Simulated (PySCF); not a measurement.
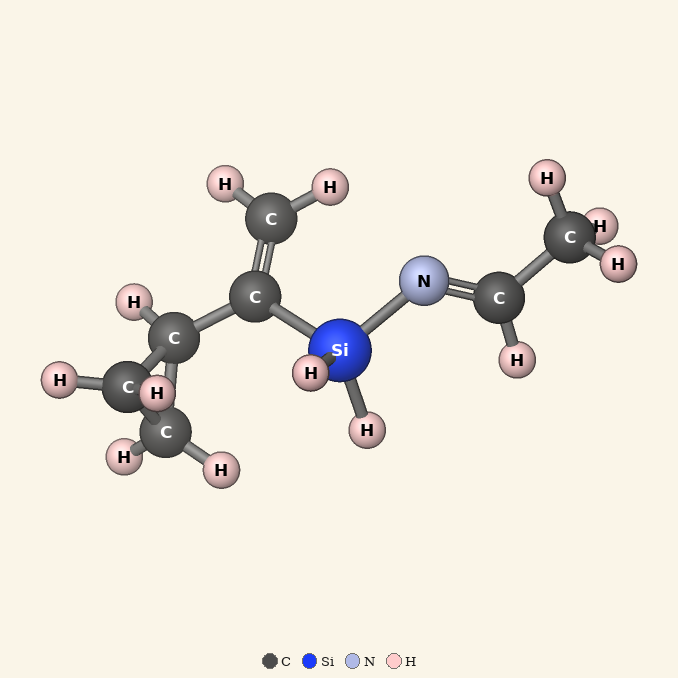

The picture comes from a calculation with PySCF.

A ball-and-stick model of a molecule. Multiple sticks mark multiple bonds (one Kekulé form).

Which formula does it have?

C7H13NSi, 22 atoms: 7 carbon, 13 hydrogen, 1 nitrogen and 1 silicon.

What is the point group of this geometry?

C1.

Timing: the PBE0-D3(BJ)/def2-SVP geometry optimisation behind this took 6.8 min of wall time on one thread of Arm Neoverse N1. Shared host.
